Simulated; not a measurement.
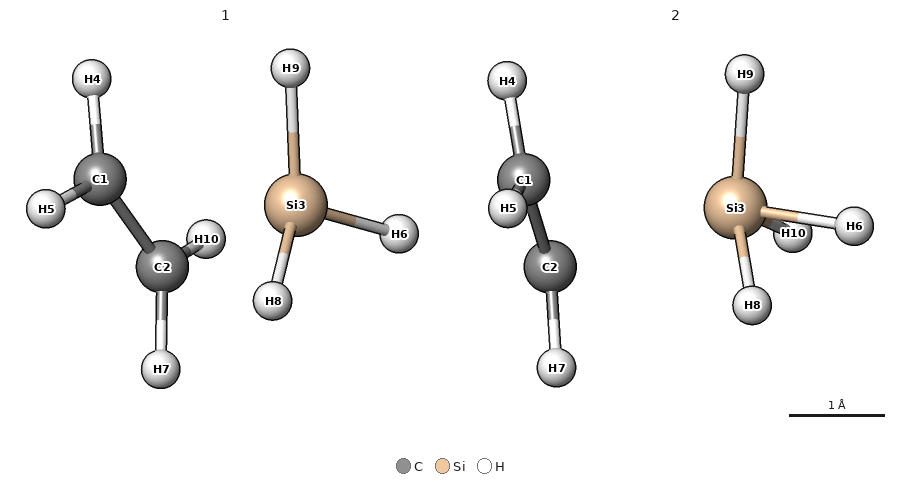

Two geometries of C2H7Si (charge +1), drawn at one scale. One is the start of a relaxation, the other its converged end. Style: ball-and-stick. Shown at a tilt.

All numbers below come from RKS PBE-D4/def2-SVP. (force threshold 0.03 eV/Å; at most 250 steps)

Which one is relaxed?

Structure 1 is the relaxed one. It is one of the separated reactants of a reaction. The energy falls by 6.671 eV in 20 accepted moves (21 points after the start). The largest force component goes from 2.7 to 0.012 eV/Å. The line search rejected the trial step at point 12 of the run. The largest move after the best rigid fit is that of H10, 1.55 Å. By element the largest moves are H 1.55 Å, Si 0.73 Å, C 0.65 Å. Some distances before and after: C2–H10 2.606 → 1.104 Å, Si3–H10 1.475 → 2.790 Å, Si3–H6 1.420 → 1.494 Å, C1–H4 1.086 → 1.104 Å. New bonds form, among them: C2–H10 (2.61 → 1.10 Å). Bonds break, among them: Si3–H10 (1.47 → 2.79 Å). Among the angles between lasting bonds that change: H6–Si3–H8 58.5° → 117.0°, H6–Si3–H9 86.6° → 113.1°.

Run time: the run behind this (10 atoms in its input) took 16 s of wall time on 2 threads of Intel Xeon 6975P-C. The command was `dft run in.yaml --threads 2 --pin off --events-out ev --progress --plain --max-ram 4352MiB`. The host was shared, so the time is rough. The program was a development build.
